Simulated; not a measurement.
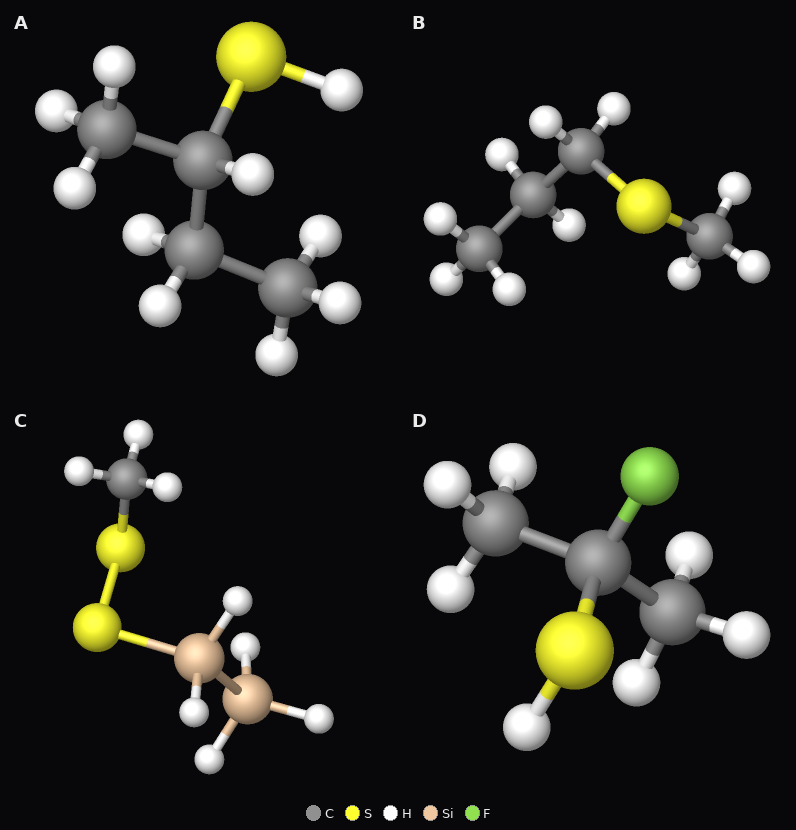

```sh
dft run in.yaml --threads 4 --pin off --events-out ev --progress --plain --max-ram 10444MiB
```

```yaml
crystal:
  periodic: [false, false, false]
  atoms:
    - {symbol: C, position_ang: [-0.749929, -0.132227, 1.829119]}
    - {symbol: C, position_ang: [0.485983, 0.169363, 1.002115]}
    - {symbol: C, position_ang: [0.744457, -0.843931, -0.102621]}
    - {symbol: S, position_ang: [-0.525172, -0.947552, -1.383237]}
    - {symbol: C, position_ang: [-0.288643, 0.632835, -2.203949]}
    - {symbol: H, position_ang: [-0.661871, -1.103694, 2.324242]}
    - {symbol: H, position_ang: [-0.902163, 0.623530, 2.602526]}
    - {symbol: H, position_ang: [-1.641658, -0.161866, 1.199589]}
    - {symbol: H, position_ang: [1.370658, 0.190034, 1.649289]}
    - {symbol: H, position_ang: [0.411109, 1.171820, 0.568329]}
    - {symbol: H, position_ang: [1.705151, -0.652277, -0.589644]}
    - {symbol: H, position_ang: [0.793584, -1.853852, 0.315700]}
    - {symbol: H, position_ang: [0.738321, 0.738684, -2.560261]}
    - {symbol: H, position_ang: [-0.958760, 0.644324, -3.064158]}
    - {symbol: H, position_ang: [-0.542970, 1.474107, -1.557735]}
basis:
  gaussian: {orbitals: def2-TZVPP}
hamiltonian: {xc: pbe, dispersion: d4}
output: {forces: true, orbitals: {seedname: orbitals}}
```

**Which panel shows the molecule in this file?**

B. The file holds C4H10S, `CCCSC`.

Time and hardware: 4 timed runs behind this (inputs of 12 to 15 atoms) took 3.9 to 22 s of wall time each, on 4 threads of various Arm Neoverse and Intel Xeon processors. The hosts were shared, so the times are rough. The program was a development build.
